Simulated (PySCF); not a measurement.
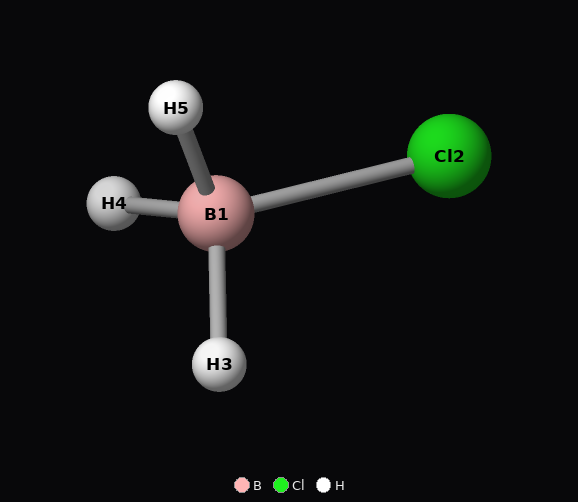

State: charge −1, singlet. The computed structure is the end point of a PBE0-D3(BJ)/def2-SVP optimisation. No frequency run is at hand to confirm it as a minimum. Properties computed with B3LYP/pcJ-1 indirect spin-spin coupling, non-relativistic, gas phase (PySCF 2.14.0). Isotopes: 11B, 1H.

Give the spin–spin coupling constants of these pairs, with the number of bonds between them: B1/H5, B1/H3, B1/H4, H3/H5, H3/H4, H4/H5.

| pair | bonds apart | J (Hz) |
| --- | --- | --- |
| B1, H5 | 1 | 111.6 |
| B1, H3 | 1 | 111.6 |
| B1, H4 | 1 | 111.6 |
| H3, H5 | 2 | −7.3 |
| H3, H4 | 2 | −7.2 |
| H4, H5 | 2 | −7.2 |

Timing: the B3LYP/pcJ-1 indirect spin-spin coupling run behind this (5 atoms in its input) needed 2.4 s of wall time on one thread (processor not recorded).
